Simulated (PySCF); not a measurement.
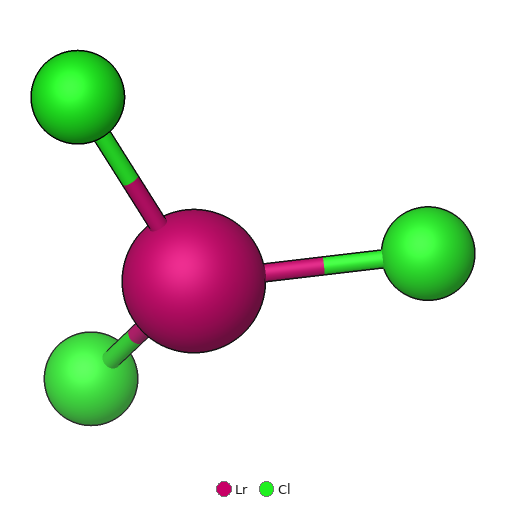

Charge 0, singlet. The geometry was computed by an optimisation with PBE/RSC97/def2-TZVP with core potentials. Level of theory: RKS-based PBE, Lr Stuttgart RSC 1997 with ECP60, Cl def2-TZVP; scalar-relativistic core potentials; density fitting (PySCF 2.14.0).

What does the calculation give?

The species is LrCl3.
- dipole moment: 3.33 D
- HOMO energy (Kohn–Sham orbital): −7.64 eV
- LUMO energy (Kohn–Sham orbital): −3.84 eV
- HOMO–LUMO gap: 3.80 eV
- mean static polarisability: 76.6 bohr³
- harmonic zero-point energy: 7.2 kJ/mol

The search tried a few shapes and spins; others may lie lower.

Time and hardware: the PySCF run behind this (4 atoms in its input) needed 2.1 min on 8 threads (processor not recorded).
